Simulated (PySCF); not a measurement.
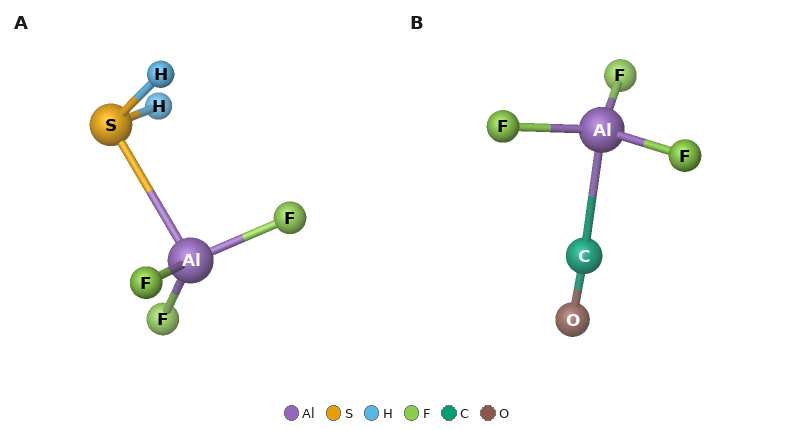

Two related species, optimised with PBE0-D3(BJ)/def2-SVP; properties computed with PySCF 2.14.0. Both: charge 0, singlet.

### What are A and B?

A is Al(H2S)F3, B is Al(CO)F3.

Compare them. With B3LYP/pcSseg-1 (pcSseg-2 on Al): dipole moment (D), HOMO–LUMO gap (eV), HOMO energy (Kohn–Sham orbital) (eV), shielding of Al (ppm). With PBE0/pcSseg-1 (pcSseg-2 on Al): Hirshfeld charge of Al (e), IAO charge of Al (e). With B3LYP/def2-SVPD: lowest vertical singlet excitation (eV), mean static polarisability (bohr³). With PBE0-D3(BJ)/def2-SVP: mean Al–F length (Å).

```
                               quantity      A       B
                      dipole moment (D)   4.78    3.14
                     HOMO–LUMO gap (eV)   8.54    7.45
   HOMO energy (Kohn–Sham orbital) (eV)  −9.73  −10.63
                  shielding of Al (ppm)  502.5   510.8
             Hirshfeld charge of Al (e)   0.60    0.64
                   IAO charge of Al (e)   1.48    1.50
lowest vertical singlet excitation (eV)   7.11    6.64
     mean static polarisability (bohr³)   43.3    33.7
                   mean Al–F length (Å)  1.661   1.657
```

Each is one conformer, and no frequency run is at hand to confirm it as a minimum.

Wall-clock times with 6 to 7 atoms in the input: B3LYP/pcSseg-1 Al:pcSseg-2 NMR shielding (2 runs), 7.3 to 8.1 s each; PBE0/pcSseg-1 Al:pcSseg-2 NMR shielding (2 runs), 9.8 to 12 s each; TDDFT B3LYP/def2-SVPD (2 runs), 13 to 14 s each; PBE0-D3(BJ)/def2-SVP geometry optimisation (2 runs), 34 to 37 s each. They ran on one thread (processor not recorded). This isn't a like-for-like benchmark.
